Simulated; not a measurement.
# H10O2Si4: molecular dynamics, part 2 of 2

Purpose: to follow the molecule's vibrations and see whether its bonds hold. The start is relaxed first. Runs: 250 steps of 0.5 fs at constant energy, with velocities drawn for 1000 K; 250 steps of 0.5 fs under a Langevin thermostat, set from 2000 K to 10 K by a schedule. SMILES of the start: O[Si]([SiH3])([SiH3])O[SiH3].

RKS BLYP/STO-3G. The steps go on from the part before.

## Step 8: Snapshots as a file

Positions (Å) and forces (eV/Å):

```xyz
16
time_fs=21.0 T=573 dE=0.7777
Si   -0.045   -0.090   -0.074   -0.398    0.450   -1.070
O     0.165   -0.288    1.560   -0.016   -0.491    2.403
Si   -1.179   -0.439    2.641   -0.286    0.242   -0.801
H    -2.422   -0.960    2.012    0.474    0.224    0.095
H    -0.808   -1.414    3.643    0.159    0.049    0.383
H    -1.522    0.889    3.205    0.206   -0.478   -0.001
O     1.586    0.213   -0.643    1.048   -1.777    1.366
H     2.146   -0.518   -0.021   -1.068    1.504   -1.358
Si   -1.180    1.816   -0.537    0.962    0.102   -0.284
H    -2.538    1.419   -0.770   -0.621    0.341   -0.281
H    -1.065    2.836    0.478   -0.251    0.055    0.366
H    -0.495    2.397   -1.676   -0.440    0.099   -0.405
Si   -1.131   -1.932   -0.944   -2.947    0.162    1.218
H    -2.713   -1.885   -0.951    2.304    0.471   -0.495
H    -0.582   -2.119   -2.241    0.098   -0.663   -0.890
H    -1.068   -3.074   -0.045    0.775   -0.291   -0.246
16
time_fs=41.5 T=426 dE=1.0479
Si   -0.010   -0.081   -0.126    0.128   -0.539    1.839
O     0.247   -0.289    1.667    0.177    0.286   -1.951
Si   -1.187   -0.452    2.591    0.377   -0.950    0.755
H    -2.382   -0.203    1.822   -0.526   -0.063   -0.070
H    -1.208   -1.801    3.242   -0.179    0.582   -0.518
H    -1.117    0.471    3.700   -0.069    0.378    0.210
O     1.609    0.234   -0.656    1.524   -1.478    1.206
H     2.196   -0.458   -0.017   -1.281    1.428   -1.396
Si   -1.214    1.825   -0.550   -1.800    0.855   -0.281
H    -2.583    1.619   -1.153    1.019   -0.301    0.521
H    -1.523    2.398    0.784    0.284   -0.010   -0.606
H    -0.720    2.886   -1.446    0.403   -0.341    0.450
Si   -1.172   -1.952   -0.889    4.588   -3.340    0.980
H    -2.183   -1.380   -1.546   -3.378    1.015   -1.615
H    -0.473   -2.964   -1.854   -0.734    1.666    1.022
H    -1.435   -2.881    0.252   -0.533    0.810   -0.547
16
time_fs=62.5 T=601 dE=0.7278
Si    0.014   -0.081   -0.049   -0.374    0.553   -1.985
O     0.286   -0.269    1.598   -0.609   -0.234    1.859
Si   -1.175   -0.467    2.554    0.673    0.905    0.297
H    -2.305    0.387    2.092    0.514   -0.334    0.280
H    -1.625   -1.830    2.537   -0.179   -0.578    0.002
H    -0.783   -0.139    3.940   -0.211   -0.005   -0.465
O     1.639    0.222   -0.682   -0.493   -0.075    0.044
H     2.267   -0.495   -0.243   -0.520    0.057    0.033
Si   -1.282    1.859   -0.551    1.823   -1.166    0.271
H    -2.264    1.597   -1.524   -0.928   -0.299   -0.841
H    -1.945    2.344    0.614   -0.274    0.430    0.571
H    -0.408    2.858   -1.107    0.155    0.480   -0.023
Si   -1.173   -1.970   -0.852   -2.091    2.477   -1.979
H    -2.034   -1.704   -2.183    1.382   -0.299    2.276
H    -0.433   -3.089   -1.138    1.548   -1.907   -0.519
H    -2.078   -2.417    0.177   -0.414   -0.006    0.180
16
time_fs=83.5 T=614 dE=0.7036
Si   -0.052   -0.034   -0.082   -0.053   -0.464    0.990
O     0.288   -0.259    1.643    0.035    0.044   -0.697
Si   -1.131   -0.491    2.570   -0.479   -0.004    0.381
H    -1.972    0.692    2.628   -0.111    0.260   -0.097
H    -2.019   -1.543    2.028    0.352    0.050    0.329
H    -0.725   -0.725    3.950    0.051   -0.310   -0.105
O     1.558    0.188   -0.701   -1.498    2.312   -0.904
H     2.016   -0.635   -0.408    1.356   -2.290    0.789
Si   -1.256    1.836   -0.565   -0.402    0.631   -0.178
H    -1.971    1.437   -1.824    0.442    0.822    0.661
H    -2.263    2.299    0.434    0.454   -0.583   -0.524
H    -0.327    2.987   -0.650   -0.465   -0.401   -0.499
Si   -1.145   -1.955   -0.826    1.341   -0.354   -0.251
H    -1.232   -2.013   -2.265    0.309    0.115   -0.413
H    -0.154   -3.079   -0.464   -1.729    0.739   -0.069
H    -2.582   -1.950   -0.516    0.396   -0.567    0.587
16
time_fs=104.0 T=770 dE=0.4186
Si   -0.118   -0.040   -0.041    0.828    0.291   -0.466
O     0.274   -0.239    1.627   -0.463    0.054    0.399
Si   -1.108   -0.506    2.646    0.208   -0.177   -0.187
H    -1.585    0.768    3.205   -0.036   -0.250   -0.012
H    -2.197   -1.221    1.963    0.013    0.328    0.069
H    -0.653   -1.415    3.679    0.064    0.101    0.362
O     1.453    0.164   -0.758   -1.081    1.981   -0.366
H     1.845   -0.724   -0.563    1.435   -2.154    0.368
Si   -1.220    1.853   -0.627   -0.635    0.429    0.069
H    -1.771    1.966   -1.954   -0.015   -0.455   -0.451
H    -2.372    1.865    0.236   -0.392    0.176    0.271
H    -0.575    3.128   -0.465    0.496    0.228    0.340
Si   -1.068   -1.941   -0.846   -1.134   -0.109   -0.522
H    -0.354   -2.289   -2.094   -0.448   -0.160    0.414
H    -1.094   -3.020    0.109    0.560   -0.432    0.131
H    -2.527   -1.790   -1.052    0.601    0.149   -0.418
16
time_fs=125.0 T=752 dE=0.4529
Si   -0.106   -0.049   -0.032   -1.103    0.502   -0.749
O     0.201   -0.199    1.641    0.073   -0.148    0.698
Si   -1.072   -0.536    2.768    0.640    0.205    0.252
H    -1.164    0.587    3.727    0.110   -0.367   -0.233
H    -2.368   -0.670    2.148   -0.445   -0.091   -0.209
H    -0.777   -1.786    3.504   -0.018    0.428   -0.231
O     1.414    0.165   -0.845    0.724   -0.586    0.421
H     1.959   -0.718   -0.610   -0.489    0.744   -0.167
Si   -1.255    1.921   -0.664    1.540   -0.786    0.330
H    -1.140    2.005   -2.104   -0.406   -0.005   -0.245
H    -2.642    1.945   -0.210    0.106    0.298   -0.039
H    -0.391    3.020   -0.199   -0.709   -0.032    0.157
Si   -1.055   -1.981   -0.893    1.397   -1.524   -0.802
H     0.117   -2.846   -1.516   -1.819    1.211    0.811
H    -1.723   -2.836    0.084    0.168    0.019    0.131
H    -2.091   -1.782   -1.903    0.230    0.132   -0.124
```

On run 1: The temperature starts at 1000 K and averages 624 K in the second half, where it ranges from 403 to 854 K. About half is expected from a start at a minimum: kinetic energy passes into potential energy until both shares match. The total energy strays from its start by at most 0.63 meV/atom, 0.9 % of the mean kinetic energy, which is good for a step of 0.5 fs. No bond forms or breaks.

## Step 9: Run 2

250 steps of 0.5 fs under a Langevin thermostat, set from 2000 K to 10 K by a schedule, from the relaxed start.

Contents of input.yaml:

```yaml
crystal:
  periodic: [false, false, false]
  atoms:
    - { symbol: Si, position_ang: [-0.090115, -0.090567, -0.041542] }
    - { symbol: O, position_ang: [0.172545, -0.358043, 1.649486] }
    - { symbol: Si, position_ang: [-1.179544, -0.4257, 2.705427] }
    - { symbol: H, position_ang: [-2.081008, -1.538215, 2.398356] }
    - { symbol: H, position_ang: [-0.637763, -0.612275, 4.043667] }
    - { symbol: H, position_ang: [-1.975798, 0.802873, 2.676307] }
    - { symbol: O, position_ang: [1.537013, 0.151512, -0.619161] }
    - { symbol: H, position_ang: [2.042466, -0.678325, -0.244219] }
    - { symbol: Si, position_ang: [-1.158473, 1.874485, -0.5915] }
    - { symbol: H, position_ang: [-2.600512, 1.757465, -0.424259] }
    - { symbol: H, position_ang: [-0.713813, 2.995921, 0.223823] }
    - { symbol: H, position_ang: [-0.912553, 2.21174, -1.986626] }
    - { symbol: Si, position_ang: [-1.091762, -1.938613, -1.025545] }
    - { symbol: H, position_ang: [-2.467637, -2.122155, -0.583149] }
    - { symbol: H, position_ang: [-1.127248, -1.787362, -2.473764] }
    - { symbol: H, position_ang: [-0.377196, -3.175441, -0.738401] }
basis:
  gaussian: { orbitals: STO-3G }
hamiltonian:
  xc: blyp
md:
  timestep: 0.5
  n_steps: 250
  ensemble: nvt_langevin
  temperature: 2000.0
  initial_velocities: maxwell_boltzmann
  seed: 555008
  friction: 0.01
  temperature_schedule:
    - { n_steps: 62, end_temperature: 2000.0 }
    - { n_steps: 188, end_temperature: 10.0 }
```

Launch:

```console
> dft run input.yaml --threads 1 --pin off --max-ram 2048MiB --backend cpu --events-out ev --progress --plain --runs-dir out
```

Output, cut to the lines that bear on the results:

```text
Warning: RAYON_NUM_THREADS=1 ignored (pool sized by the plan → 1); use --threads N
[...]
Functional definition: BLYP
[...]
745 factors; integrals over basis functions are off by at most 1.3e-5 eV
[...]
mean field -35341.08470760 eV, -1298.7609079566 hartree, gradient 2.3e-5 eV, S^2 0.000000; 0 other end points of the search recorded, 0 dependent functions left out
[...]
reference -35341.08504017 eV, -1298.7609201786 hartree; 41, 41 occupied and 15, 15 virtual orbitals, 745 factors
md step     0: t =     0.00 fs  T =  1875.0 K (target 2000.0 K)  F+E_penalty+E_count = -35341.08470760 eV  E_kin = 3.877800 eV  (24 SCF iters)
[...]
md step    18: t =     9.00 fs  T =   856.7 K (target 2000.0 K)  F+E_penalty+E_count = -35338.52050894 eV  E_kin = 1.771830 eV  (26 SCF iters)
[...]
md step    36: t =    18.00 fs  T =  1185.4 K (target 2000.0 K)  F+E_penalty+E_count = -35339.59600659 eV  E_kin = 2.451498 eV  (27 SCF iters)
[...]
md step    54: t =    27.00 fs  T =  1223.1 K (target 2000.0 K)  F+E_penalty+E_count = -35339.58714032 eV  E_kin = 2.529514 eV  (28 SCF iters)
[...]
md step    71: t =    35.50 fs  T =   986.8 K (target 1910.0 K)  F+E_penalty+E_count = -35338.94883508 eV  E_kin = 2.040874 eV  (28 SCF iters)
md step    72: t =    36.00 fs  T =   931.1 K (target 1899.4 K)  F+E_penalty+E_count = -35338.82544036 eV  E_kin = 1.925705 eV  (28 SCF iters)
```

## Step 10: The output, continued: dynamics from the start

The log, continued, cut to the lines that bear on the results:

```text
md step    73: t =    36.50 fs  T =   849.0 K (target 1888.9 K)  F+E_penalty+E_count = -35338.73903803 eV  E_kin = 1.755766 eV  (28 SCF iters)
[...]
md step    98: t =    49.00 fs  T =  1003.8 K (target 1624.2 K)  F+E_penalty+E_count = -35339.40757719 eV  E_kin = 2.075956 eV  (27 SCF iters)
[...]
md step   123: t =    61.50 fs  T =  1307.0 K (target 1359.6 K)  F+E_penalty+E_count = -35339.83216133 eV  E_kin = 2.703016 eV  (27 SCF iters)
[...]
md step   148: t =    74.00 fs  T =  1113.5 K (target 1095.0 K)  F+E_penalty+E_count = -35339.76557786 eV  E_kin = 2.302987 eV  (28 SCF iters)
[...]
md step   173: t =    86.50 fs  T =  1116.3 K (target 830.3 K)  F+E_penalty+E_count = -35339.67839028 eV  E_kin = 2.308601 eV  (27 SCF iters)
md step   174: t =    87.00 fs  T =  1090.4 K (target 819.8 K)  F+E_penalty+E_count = -35339.59858978 eV  E_kin = 2.255099 eV  (26 SCF iters)
```

## Step 11: More of the same log: dynamics from the start

The log, continued, cut to the lines that bear on the results:

```text
md step   175: t =    87.50 fs  T =  1052.8 K (target 809.2 K)  F+E_penalty+E_count = -35339.51223948 eV  E_kin = 2.177317 eV  (27 SCF iters)
[...]
md step   194: t =    97.00 fs  T =   824.3 K (target 608.1 K)  F+E_penalty+E_count = -35339.64620559 eV  E_kin = 1.704766 eV  (26 SCF iters)
[...]
md step   213: t =   106.50 fs  T =   839.7 K (target 406.9 K)  F+E_penalty+E_count = -35339.56893315 eV  E_kin = 1.736566 eV  (27 SCF iters)
[...]
md step   232: t =   116.00 fs  T =   784.4 K (target 205.8 K)  F+E_penalty+E_count = -35339.60611619 eV  E_kin = 1.622316 eV  (27 SCF iters)
[...]
md step   249: t =   124.50 fs  T =   899.9 K (target 25.9 K)  F+E_penalty+E_count = -35340.09693882 eV  E_kin = 1.861205 eV  (27 SCF iters)
[...]
md step   250: t =   125.00 fs  T =   883.6 K (target 15.3 K)  F+E_penalty+E_count = -35340.07604761 eV  E_kin = 1.827512 eV  (25 SCF iters)
[...]
Atom 6 at     1.134642     0.223770    -0.341658 Å, force     0.753957    -0.248838    -1.214424 eV/Å
Atom 7 at     1.751006     0.709562     0.321797 Å, force    -0.466797     0.463275     0.536213 eV/Å
Atom 8 at    -1.870244     2.125363    -0.090913 Å, force    -0.452649     0.802307    -1.217345 eV/Å
Atom 9 at    -1.470433     3.485248    -0.270630 Å, force     0.650419     0.535472    -0.836855 eV/Å
Atom 10 at    -3.007296     1.828736    -0.957840 Å, force     0.050127     0.142153     0.037689 eV/Å
Atom 11 at    -2.349217     2.317482     1.197193 Å, force    -0.995547    -0.304189     1.849241 eV/Å
Atom 12 at    -1.252333    -1.402868    -1.381528 Å, force    -0.566712     0.408783     0.171891 eV/Å
Atom 13 at    -1.112877    -2.681040    -0.701125 Å, force    -0.246440    -0.029002     0.087548 eV/Å
Atom 14 at    -2.583824    -1.285990    -2.020889 Å, force     0.370862    -0.044445     0.543862 eV/Å
Atom 15 at    -0.355242    -1.475414    -2.479037 Å, force     0.661592    -0.036421    -0.754146 eV/Å
Dipole moment:    -0.006609     0.211507     0.034241 e Å
```

It took 20 min on 1 thread of Arm Neoverse V1, shared host; peak memory 0.11 GiB.

## Step 12: The trajectory

One step in 18; energies are changes from step 0:

```tsv
time (fs)	T (K)	potential energy change (meV/atom)
0.0	1875	0.0
9.0	857	160.3
18.0	1185	93.0
27.0	1223	93.6
36.0	931	141.2
45.0	1278	83.4
54.0	849	123.4
63.0	1203	85.4
72.0	1211	68.7
81.0	839	117.7
90.0	1087	93.4
99.0	888	82.7
108.0	845	99.3
117.0	852	83.4
125.0	884	63.0
```

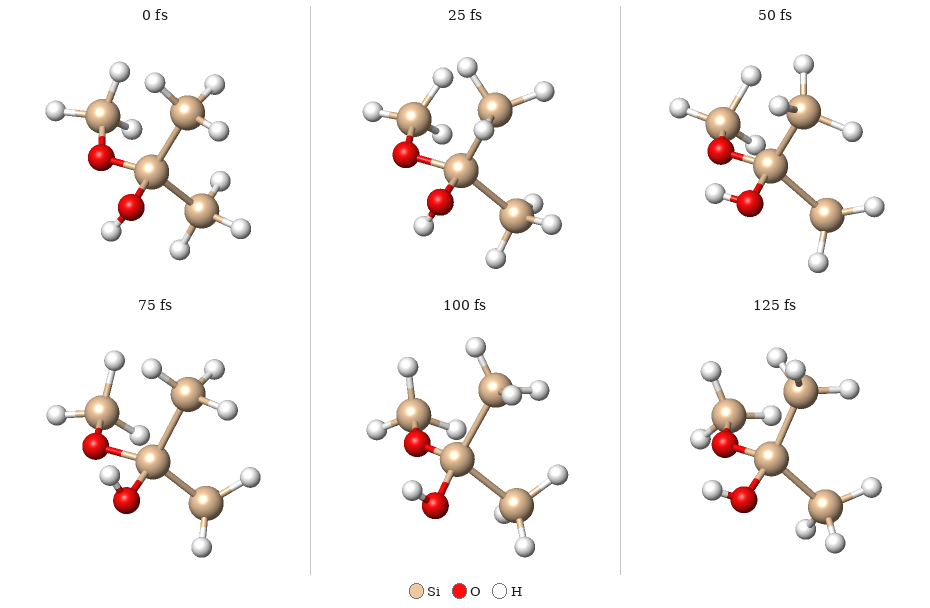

The system at six times, viewed from a free direction. Sticks join atoms within a bonding distance in each frame.

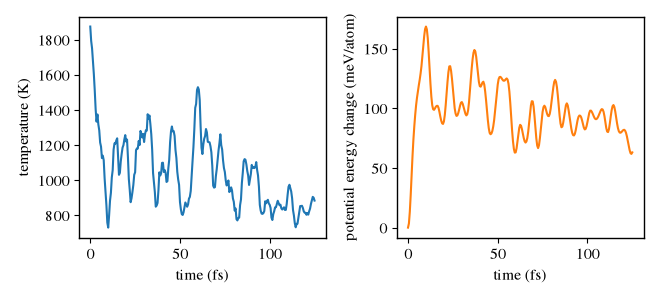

Time series of the run, each on its own scale.

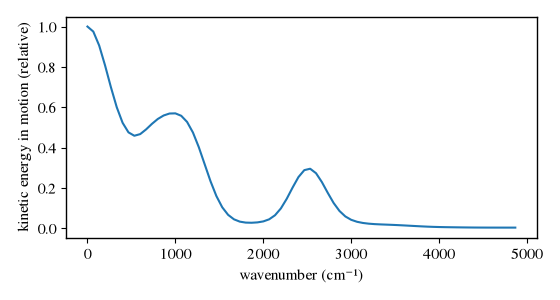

Power spectrum of the mass-weighted velocities; a run of 125 fs resolves no finer than about 530 cm⁻¹.

## Step 13: Frames from the trajectory

Extended XYZ, with forces in eV/Å:

```xyz
16
time_fs=21.0 T=1129 dE=1.6414
Si   -0.217   -0.152    0.070   -0.760    2.282   -2.519
O     0.189   -0.208    1.724   -1.082   -0.866    2.043
Si   -1.247   -0.545    2.703   -3.327   -0.609   -1.104
H    -2.165   -1.687    2.319    1.428    0.218   -0.494
H    -1.249   -0.872    4.090    1.261    0.339    0.932
H    -2.397    0.417    2.570    1.337    0.306    0.050
O     1.419    0.222   -0.504   -0.370   -1.550    0.269
H     1.829   -0.740   -0.299    0.350    0.868   -0.309
Si   -1.170    2.051   -0.568   -0.261   -1.443    1.804
H    -2.597    2.148   -1.126    1.664   -0.037    0.213
H    -1.089    2.927    0.645   -0.294   -0.494   -0.719
H    -0.025    2.474   -1.344   -0.334    0.460   -0.791
Si   -1.089   -1.962   -1.218    0.086    1.075   -0.069
H    -2.356   -2.589   -0.922   -0.608    0.481    0.059
H    -1.043   -1.454   -2.616   -0.237   -0.293    0.632
H    -0.288   -3.125   -1.184    1.147   -0.739    0.003
16
time_fs=41.5 T=1057 dE=1.9456
Si   -0.372    0.029    0.014    1.022   -2.178    2.973
O     0.026   -0.102    1.801   -0.191   -0.110   -3.019
Si   -1.357   -0.611    2.674    3.879   -0.695    1.859
H    -1.667   -1.948    2.209   -1.068   -0.228    0.198
H    -0.669   -0.533    4.002   -1.020   -0.763   -0.287
H    -2.111    0.531    2.676   -2.806    1.456   -0.148
O     1.237    0.286   -0.470    2.674   -0.026   -0.247
H     1.939   -0.022    0.293   -1.814    0.178   -0.905
Si   -1.222    1.995   -0.492    0.569    2.578   -1.464
H    -1.779    1.851   -1.816   -0.950   -0.083   -0.060
H    -2.164    2.649    0.472    0.636   -0.282   -0.680
H    -0.042    2.872   -0.991   -1.299   -0.714    1.381
Si   -1.199   -1.871   -1.246    0.377   -0.297    0.444
H    -2.304   -2.825   -0.831    1.077    0.712    0.083
H    -1.806   -1.239   -2.414    0.334   -0.156   -0.245
H     0.067   -2.653   -1.605   -1.421    0.608    0.119
16
time_fs=62.5 T=1149 dE=1.3779
Si   -0.445    0.039    0.101    2.445   -0.042   -2.363
O    -0.006   -0.131    1.720   -1.678   -0.858    2.641
Si   -1.399   -0.605    2.755   -1.066    1.170   -1.543
H    -2.037   -1.871    2.269    0.064    0.905   -0.164
H    -0.988   -1.048    4.044    0.540    0.380    0.913
H    -2.430    0.623    2.773    1.458   -2.015    0.156
O     1.299    0.167   -0.419   -0.151    0.249    0.058
H     1.854    0.772    0.292   -1.621   -0.801   -0.603
Si   -1.454    2.007   -0.455   -1.725    0.313   -2.828
H    -1.628    2.273   -1.996    0.147   -0.979    2.000
H    -2.809    2.186    0.088    0.313    0.007    0.058
H    -0.697    3.160   -0.200    0.839    1.093    0.945
Si   -1.258   -1.728   -1.280    0.233    3.527   -1.557
H    -1.848   -2.737   -0.590   -1.345   -2.149    1.507
H    -2.234   -1.225   -2.345    0.904   -0.435    1.178
H    -0.146   -2.275   -1.982    0.642   -0.365   -0.397
16
time_fs=83.5 T=858 dE=1.7697
Si   -0.373    0.042   -0.023   -1.915    1.911    4.112
O    -0.172   -0.215    1.858    0.210    0.540   -2.582
Si   -1.503   -0.651    2.826    1.115   -3.054    0.657
H    -2.469   -1.536    2.207    0.358   -0.959   -0.438
H    -0.985   -1.292    4.128   -0.375    0.744   -1.489
H    -2.481    0.220    3.171   -1.505    3.018    1.061
O     1.270   -0.009   -0.401    1.409    1.457   -0.221
H     1.566    0.949   -0.069    0.403   -0.779   -0.202
Si   -1.737    2.130   -0.363    1.522   -2.185    2.497
H    -1.486    2.485   -1.699    0.274    1.154   -1.110
H    -3.105    1.821   -0.237   -1.266   -0.685   -0.335
H    -1.677    3.052    0.800    0.730    0.185   -0.959
Si   -1.218   -1.547   -1.272   -0.730   -3.294   -1.162
H    -1.804   -2.785   -0.627    0.340    1.228   -0.203
H    -2.265   -0.925   -2.045   -0.348    0.041   -0.194
H    -0.300   -2.172   -2.271   -0.222    0.677    0.568
16
time_fs=104.0 T=864 dE=1.4687
Si   -0.414    0.226    0.133   -0.878   -0.436   -5.662
O    -0.467   -0.154    1.659    0.231   -1.019    4.343
Si   -1.642   -0.692    2.761   -0.152    1.280   -0.415
H    -2.646   -1.410    1.893    0.299    0.286    1.063
H    -0.898   -1.516    3.724   -0.408   -0.107   -0.113
H    -2.221    0.530    3.537    0.428   -1.495   -0.963
O     1.276    0.022   -0.444   -1.318    1.158    1.052
H     1.687    0.832    0.068    0.819    0.032   -0.058
Si   -1.855    2.139   -0.204    0.806    0.068   -1.550
H    -1.226    2.997   -1.318   -0.692   -0.585    1.404
H    -3.005    1.485   -0.956    0.586    0.840    1.059
H    -2.255    3.009    0.985    0.176   -0.810   -1.159
Si   -1.249   -1.494   -1.381    0.278    1.647    1.759
H    -1.471   -2.648   -0.545   -0.069   -0.543   -0.073
H    -2.574   -1.063   -1.834    0.273   -0.304   -0.486
H    -0.260   -1.821   -2.403   -0.379   -0.012   -0.199
16
time_fs=125.0 T=884 dE=1.0087
Si   -0.532    0.342   -0.008   -0.009   -1.889    1.224
O    -0.458   -0.089    1.688   -1.260   -0.793    0.805
Si   -1.831   -0.683    2.697    1.746   -0.588   -1.722
H    -3.016   -1.281    2.100   -0.278    0.555   -0.543
H    -1.425   -1.836    3.483    0.616    0.125    0.201
H    -2.128    0.380    3.573   -0.574    0.901    0.831
O     1.135    0.224   -0.342    0.754   -0.249   -1.214
H     1.751    0.710    0.322   -0.467    0.463    0.536
Si   -1.870    2.125   -0.091   -0.453    0.802   -1.217
H    -1.470    3.485   -0.271    0.650    0.535   -0.837
H    -3.007    1.829   -0.958    0.050    0.142    0.038
H    -2.349    2.317    1.197   -0.996   -0.304    1.849
Si   -1.252   -1.403   -1.381   -0.567    0.409    0.172
H    -1.113   -2.681   -0.701   -0.246   -0.029    0.087
H    -2.584   -1.286   -2.021    0.371   -0.044    0.544
H    -0.355   -1.475   -2.479    0.662   -0.036   -0.754
```

Reading of run 2. The set-point goes from 2000 to 10 K in 125 fs, and the last tenth of the run averages 823 K. Such a rate, of order 10^16 K/s, is far beyond any furnace or quench, and the atoms lag the set-point. The bonds all hold.

## Step 14: Outcome

The summary covers parts 1 to 2.

```
                                 quantity                                    value
                  relaxation of the start                 29 moves, 0.623 eV lower
                            run 1: length                      250 steps of 0.5 fs
  run 1: temperature, first and last step                           1000 and 752 K
          run 1: temperature, second half            mean 624 K, from 403 to 854 K
     run 1: potential energy, second half  +43 meV/atom from this run's first step
run 1: largest change of the total energy                            0.63 meV/atom
            run 1: bonds formed or broken                                        0
                            run 2: length                      250 steps of 0.5 fs
  run 2: temperature, first and last step                           1875 and 884 K
          run 2: temperature, second half           mean 947 K, from 732 to 1291 K
     run 2: potential energy, second half  +90 meV/atom from this run's first step
            run 2: bonds formed or broken                                        0
```

Mean temperatures of the second halves: 624 K, 947 K. No bond formed or broke in any run. 125 fs on 16 atoms is far too short and small for converged averages. The nuclei move classically, without zero-point motion, which matters most for hydrogen. The basis is very small, so the numbers are rough.
